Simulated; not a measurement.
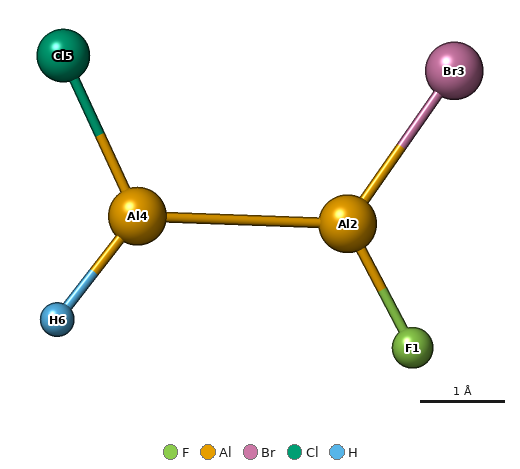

*The structure as given in the input (ball-and-stick view, seen at a tilt; atoms are numbered from 1 in the order of the input). Sticks mark near contacts.*

Bond lengths as drawn: Al–Al 2.57 Å, Al–Br 2.27 Å, Al–Cl 2.12 Å, Al–F 1.68 Å and Al–H 1.60 Å.

# Al₂HBrClF: nudged elastic band

The run: nudged elastic band of Al₂HBrClF. Method and program: RKS PBE/def2-SVP.

One setting was made poor on purpose. It belongs to a series of runs on one base structure; here: band between the two ends. Figures and captions count atoms from 1; the log counts them from 0 in places.

Input file:
```yaml
crystal:
  periodic: [false, false, false]
  atoms:
    - { symbol: F, position_ang: [0.01219, -1.931507, 1.820748] }
    - { symbol: Al, position_ang: [0.60766, -0.956387, 0.585858] }
    - { symbol: Br, position_ang: [2.728185, -1.374914, -0.106158] }
    - { symbol: Al, position_ang: [-0.885763, 0.891787, -0.406342] }
    - { symbol: Cl, position_ang: [-0.043592, 2.050988, -1.973984] }
    - { symbol: H, position_ang: [-2.376579, 1.256033, 0.033679] }
basis:
  gaussian: { orbitals: def2-SVP }
hamiltonian:
  xc: pbe
neb:
  order_check: false
  images: 5
  f_tol: 0.03
  max_iterations: 60
  spring: 0.1
  final_atoms:
    - { symbol: F, position_ang: [0.09289791, -0.80658435, 2.2853676] }
    - { symbol: Al, position_ang: [-0.59532099, -0.69580645, 0.75093779] }
    - { symbol: Br, position_ang: [1.17545792, -1.09056227, -0.99885855] }
    - { symbol: Al, position_ang: [0.20572436, 1.2827657, -0.62435268] }
    - { symbol: Cl, position_ang: [1.11769578, 2.70068858, -1.90331083] }
    - { symbol: H, position_ang: [-1.95435398, -1.45450121, 0.44401766] }
  initial_path:
    images:
      - { positions_ang: [[0.01219, -1.931507, 1.820748], [0.60766, -0.956387, 0.585858], [2.728185, -1.374914, -0.106158], [-0.885763, 0.891787, -0.406342], [-0.043592, 2.050988, -1.973984], [-2.376579, 1.256033, 0.033679]] }
      - { positions_ang: [[-0.16044647, -1.83549805, 1.8291173], [0.49305408, -0.86426254, 0.56163309], [2.63576898, -1.32800608, -0.11870267], [-0.87264737, 0.98970106, -0.48228287], [0.00203188, 2.13190789, -2.0711511], [-2.0556601, 0.84215772, 0.23518725]] }
      - { positions_ang: [[-0.33308294, -1.7394891, 1.8374866], [0.37844816, -0.77213809, 0.53740817], [2.54335295, -1.28109816, -0.13124733], [-0.85953173, 1.08761511, -0.55822374], [0.04765576, 2.21282778, -2.16831821], [-1.7347412, 0.42828245, 0.43669551]] }
      - { positions_ang: [[-0.50571941, -1.64348014, 1.8458559], [0.26384223, -0.68001363, 0.51318326], [2.45093693, -1.23419024, -0.143792], [-0.8464161, 1.18552917, -0.63416461], [0.09327965, 2.29374767, -2.26548531], [-1.4138223, 0.01440717, 0.63820376]] }
      - { positions_ang: [[-0.3061803, -1.36451488, 1.9923598], [-0.02254551, -0.6852779, 0.59243477], [2.02577726, -1.18631425, -0.42881418], [-0.49570261, 1.21794135, -0.63089397], [0.43475169, 2.42939464, -2.14476048], [-1.59399953, -0.47522896, 0.57347506]] }
      - { positions_ang: [[-0.1066412, -1.08554962, 2.1388637], [-0.30893325, -0.69054218, 0.67168628], [1.60061759, -1.13843826, -0.71383637], [-0.14498913, 1.25035353, -0.62762332], [0.77622373, 2.56504161, -2.02403566], [-1.77417675, -0.96486508, 0.50874636]] }
      - { positions_ang: [[0.09289791, -0.80658435, 2.2853676], [-0.59532099, -0.69580645, 0.75093779], [1.17545792, -1.09056227, -0.99885855], [0.20572436, 1.2827657, -0.62435268], [1.11769578, 2.70068858, -1.90331083], [-1.95435398, -1.45450121, 0.44401766]] }
```

Hardware: 2 threads of Arm Neoverse V1, 24 GiB of memory available, shared host.

Command:
```bash
dft run input.yaml --threads 2 --pin off --max-ram 3072MiB --backend cpu --events-out ev --progress --plain --runs-dir out
```

The program's output:
```
Engine: dft, aarch64-unknown-linux-gnu
Functional definition: PBE
  parameter kappa = 0.804
  parameter beta = 0.06672455060314922
  exchange = pbe_x(kappa = kappa, mu = beta*pi^2/3)
  correlation = pbe_c(beta = beta)
1132 factors; their error is unknown
mean field evaluation 1: about -98454.0437 eV, gradient 4.0e1 eV
mean field evaluation 2: about -98422.6612 eV, gradient 1.4e2 eV
mean field evaluation 4: about -98456.9001 eV, gradient 8.9e0 eV
mean field evaluation 8: about -98457.1132 eV, gradient 1.2e-1 eV
mean field evaluation 16: about -98457.0096 eV, gradient 1.3e-4 eV
mean field -98457.00956752 eV, -3618.2283650482 hartree, gradient 4.1e-5 eV, S^2 0.000000; 0 other end points of the search recorded, 0 dependent functions left out
the calculation of the forces begins
reference -98457.00961022 eV, -3618.2283666174 hartree; 44, 44 occupied and 61, 61 virtual orbitals, 1132 factors
1132 factors; their error is unknown
mean field evaluation 32: about -98456.8806 eV, gradient 7.3e-4 eV
mean field -98456.88057607 eV, -3618.2236246998 hartree, gradient 7.0e-5 eV, S^2 0.000000; 0 other end points of the search recorded, 0 dependent functions left out
[... from here on the field's lines of each further geometry are left out, up to the last ...]
NEB iter   1: max|band force component| = 5.969e0 eV/Å  barrier→ = 3.7602 eV  barrier← = 3.6312 eV  Δτ_max = 0.2000 Å  (284 SCF iters)
NEB iter   2: max|band force component| = 3.044e0 eV/Å  barrier→ = 2.7972 eV  barrier← = 2.6682 eV  Δτ_max = 0.1983 Å  (174 SCF iters)
NEB iter   3: max|band force component| = 1.647e0 eV/Å  barrier→ = 2.2211 eV  barrier← = 2.0922 eV  Δτ_max = 0.1968 Å  (158 SCF iters)
NEB iter   4: max|band force component| = 1.138e0 eV/Å  barrier→ = 1.5518 eV  barrier← = 1.4228 eV  Δτ_max = 0.2000 Å  (155 SCF iters)
NEB iter   5: max|band force component| = 7.910e-1 eV/Å  barrier→ = 1.1554 eV  barrier← = 1.0264 eV  Δτ_max = 0.2000 Å  (141 SCF iters)
NEB iter   6: max|band force component| = 5.652e-1 eV/Å  barrier→ = 0.8422 eV  barrier← = 0.7132 eV  CI = image 3  Δτ_max = 0.2000 Å  (147 SCF iters)
NEB iter   7: max|band force component| = 7.363e-1 eV/Å  barrier→ = 0.8816 eV  barrier← = 0.7526 eV  CI = image 3  Δτ_max = 0.2000 Å  (146 SCF iters)
NEB iter   8: max|band force component| = 5.806e-1 eV/Å  barrier→ = 0.9096 eV  barrier← = 0.7806 eV  CI = image 3  Δτ_max = 0.2000 Å  (147 SCF iters)
NEB iter   9: max|band force component| = 4.623e-1 eV/Å  barrier→ = 0.8719 eV  barrier← = 0.7429 eV  CI = image 3  Δτ_max = 0.2000 Å  (141 SCF iters)
NEB iter  10: max|band force component| = 3.294e-1 eV/Å  barrier→ = 0.8490 eV  barrier← = 0.7200 eV  CI = image 3  Δτ_max = 0.2000 Å  (141 SCF iters)
NEB iter  11: max|band force component| = 5.486e-1 eV/Å  barrier→ = 0.8785 eV  barrier← = 0.7495 eV  CI = image 3  Δτ_max = 0.1370 Å  (139 SCF iters)
NEB iter  12: max|band force component| = 3.855e-1 eV/Å  barrier→ = 0.8668 eV  barrier← = 0.7379 eV  CI = image 3  Δτ_max = 0.1738 Å  (141 SCF iters)
NEB iter  13: max|band force component| = 2.729e-1 eV/Å  barrier→ = 0.8608 eV  barrier← = 0.7318 eV  CI = image 3  Δτ_max = 0.1301 Å  (141 SCF iters)
NEB iter  14: max|band force component| = 1.213e-1 eV/Å  barrier→ = 0.8595 eV  barrier← = 0.7305 eV  CI = image 3  Δτ_max = 0.0360 Å  (142 SCF iters)
NEB iter  15: max|band force component| = 7.212e-2 eV/Å  barrier→ = 0.8587 eV  barrier← = 0.7297 eV  CI = image 3  Δτ_max = 0.0214 Å  (145 SCF iters)
NEB iter  16: max|band force component| = 3.798e-2 eV/Å  barrier→ = 0.8585 eV  barrier← = 0.7295 eV  CI = image 3  Δτ_max = 0.0052 Å  (128 SCF iters)
the calculation of the forces begins
reference -98456.74441448 eV, -3618.2186208538 hartree; 44, 44 occupied and 61, 61 virtual orbitals, 1132 factors
1132 factors; their error is unknown
mean field evaluation 800: about -98456.1512 eV, gradient 3.6e-3 eV
mean field -98456.15118079 eV, -3618.1968199179 hartree, gradient 2.0e-5 eV, S^2 0.000000; 1 other end points of the search recorded, 0 dependent functions left out
the calculation of the forces begins
reference -98456.15122047 eV, -3618.1968213760 hartree; 44, 44 occupied and 61, 61 virtual orbitals, 1132 factors
NEB iter  17: max|band force component| = 1.735e-2 eV/Å  barrier→ = 0.8584 eV  barrier← = 0.7294 eV  CI = image 3  Δτ_max = 0.0000 Å  (255 SCF iters)
```

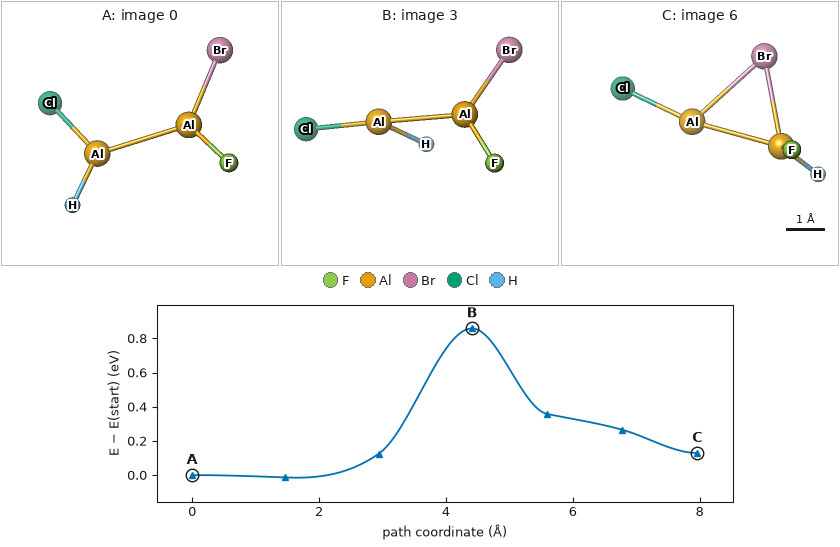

*Images of the last band (counted from 0; ball-and-stick, seen at a tilt) above the energy along the path; the line is a cubic interpolation that uses the forces.*

The highest image is number 3, 0.858 eV above the start and 0.729 eV above the end (the climbing image); the end lies 0.129 eV above the start. The path is 7.96 Å long. The band converged in 17 iterations.

```
Total energy: -98456.15122047 eV, -3618.1968213760 hartree
Atom 0 at    -0.343187    -1.069535     2.205672 Å, force     0.008344     0.004026    -0.015851 eV/Å
Atom 1 at     0.505579    -0.610376     0.829607 Å, force    -0.006048    -0.008576     0.015511 eV/Å
Atom 2 at     1.977348    -2.037977    -0.132257 Å, force    -0.002690     0.002521     0.001409 eV/Å
Atom 3 at    -0.215997     1.249215    -0.472106 Å, force     0.002086     0.005084    -0.003175 eV/Å
Atom 4 at    -0.942847     2.723881    -1.780621 Å, force    -0.000773    -0.001910     0.001069 eV/Å
Atom 5 at    -0.938795    -0.319208    -0.696494 Å, force    -0.000919    -0.001144     0.001036 eV/Å
Dipole moment:     0.034251     0.386715    -0.137816 e Å
this run last wrote the band of iteration 17 to [file]
```

The last band as extended XYZ (Å, eV, eV/Å):
```
6
Properties=species:S:1:pos:R:3:forces:R:3 image=0 energy=-98457.00957
F     0.0122   -1.9315    1.8207    0.0003   0.0012  -0.0015
Al    0.6077   -0.9564    0.5859    0.0008   0.0006  -0.0009
Br    2.7282   -1.3749   -0.1062   -0.0024   0.0005   0.0009
Al   -0.8858    0.8918   -0.4063    0.0019  -0.0025   0.0013
Cl   -0.0436    2.0510   -1.9740    0.0001  -0.0002   0.0000
H    -2.3766    1.2560    0.0337   -0.0007   0.0005   0.0002
6
Properties=species:S:1:pos:R:3:forces:R:3 image=1 energy=-98457.02347
F     0.3800   -1.3505    2.2370    0.0020   0.0037   0.0009
Al    0.6419   -0.8914    0.6393    0.0017   0.0007   0.0017
Br    2.4312   -1.8243   -0.4032   -0.0077  -0.0054  -0.0013
Al   -0.9235    0.7991   -0.4994    0.0037   0.0022  -0.0008
Cl    0.0300    2.4562   -1.4294   -0.0057   0.0054   0.0043
H    -2.5175    0.7469   -0.5905    0.0060  -0.0065  -0.0048
6
Properties=species:S:1:pos:R:3:forces:R:3 image=2 energy=-98456.88364
F     0.3865   -0.9565    2.4392    0.1030   0.0201   0.0433
Al    0.7561   -0.6664    0.8245    0.0392  -0.0016   0.0278
Br    1.9736   -2.2293   -0.2931    0.0706   0.0014   0.0466
Al   -0.6515    0.8829   -0.6043   -0.1214  -0.0992  -0.0398
Cl   -0.5178    2.8722   -1.3152    0.1185   0.0153   0.0769
H    -1.9049    0.0331   -1.0972   -0.2098   0.0640  -0.1548
6
Properties=species:S:1:pos:R:3:forces:R:3 image=3 energy=-98456.15118
F    -0.3432   -1.0695    2.2057    0.0083   0.0040  -0.0159
Al    0.5056   -0.6104    0.8296   -0.0060  -0.0086   0.0155
Br    1.9773   -2.0380   -0.1323   -0.0027   0.0025   0.0014
Al   -0.2160    1.2492   -0.4721    0.0021   0.0051  -0.0032
Cl   -0.9428    2.7239   -1.7806   -0.0008  -0.0019   0.0011
H    -0.9388   -0.3192   -0.6965   -0.0009  -0.0011   0.0010
6
Properties=species:S:1:pos:R:3:forces:R:3 image=4 energy=-98456.65239
F    -0.3489   -0.8606    2.2340    0.0122   0.0112  -0.0019
Al    0.0000   -0.9241    0.5882   -0.0363  -0.0217  -0.0127
Br    1.9832   -1.8426   -0.0585    0.0126   0.0232  -0.0031
Al    0.1711    1.6055   -0.4151    0.0218   0.0318   0.0023
Cl   -0.5305    2.8916   -1.9558    0.0168   0.0092  -0.0013
H    -1.2327   -0.9337   -0.4390   -0.0271  -0.0537   0.0167
6
Properties=species:S:1:pos:R:3:forces:R:3 image=5 energy=-98456.74437
F    -0.0295   -0.8102    2.3338    0.0104  -0.0041   0.0005
Al   -0.2923   -0.8855    0.6722   -0.0157   0.0017   0.0078
Br    1.4892   -1.6467   -0.6052    0.0007   0.0557  -0.0250
Al    0.2040    1.5062   -0.4836   -0.0246   0.0002  -0.0011
Cl    0.4393    2.8787   -2.0844    0.0570  -0.0070  -0.0115
H    -1.7686   -1.1065    0.1211   -0.0278  -0.0466   0.0294
6
Properties=species:S:1:pos:R:3:forces:R:3 image=6 energy=-98456.88058
F     0.0929   -0.8066    2.2854   -0.0007   0.0012   0.0018
Al   -0.5953   -0.6958    0.7509    0.0032   0.0025   0.0046
Br    1.1755   -1.0906   -0.9989    0.0011   0.0042  -0.0047
Al    0.2057    1.2828   -0.6244    0.0073   0.0058  -0.0076
Cl    1.1177    2.7007   -1.9033   -0.0049  -0.0095   0.0074
H    -1.9544   -1.4545    0.4440   -0.0061  -0.0041  -0.0015
```

Summary:

| quantity | value |
| --- | --- |
| outcome | converged |
| highest image above the start | 0.858 eV |
| highest image above the end | 0.729 eV |
| wall time | 2.7 min (CPU time 5.3 min) |
| peak memory | 0.15 GiB |

A deliberately poor setting: spring. Whether the highest image is a saddle point, and of what order, was not checked.
